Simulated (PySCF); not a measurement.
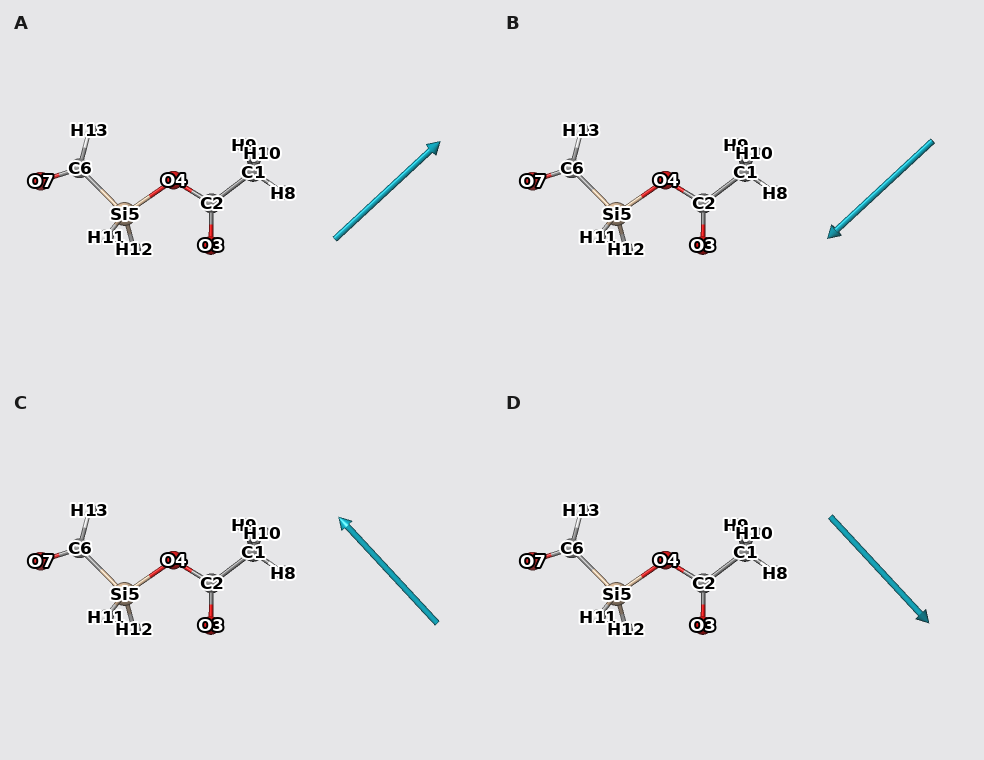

The same molecule four times, each with an arrow. Computed geometry: PBE0-D3(BJ)/def2-SVP optimisation. No frequency run is at hand to confirm it as a minimum. Properties computed with B3LYP/pcJ-1, gas phase (PySCF 2.14.0).

Which arrow points along the dipole moment, from the negative to the positive end?

A. The dipole moment is 3.22 D; it points from the side of O7 to the side of H9, H10 (the outermost atoms at the two ends).

Time and hardware: the B3LYP/pcJ-1 indirect spin-spin coupling run behind this (13 atoms in its input) took 47 s of wall time on one thread of Arm Neoverse V1, with a peak memory of 1 GiB. The host was shared with other jobs.
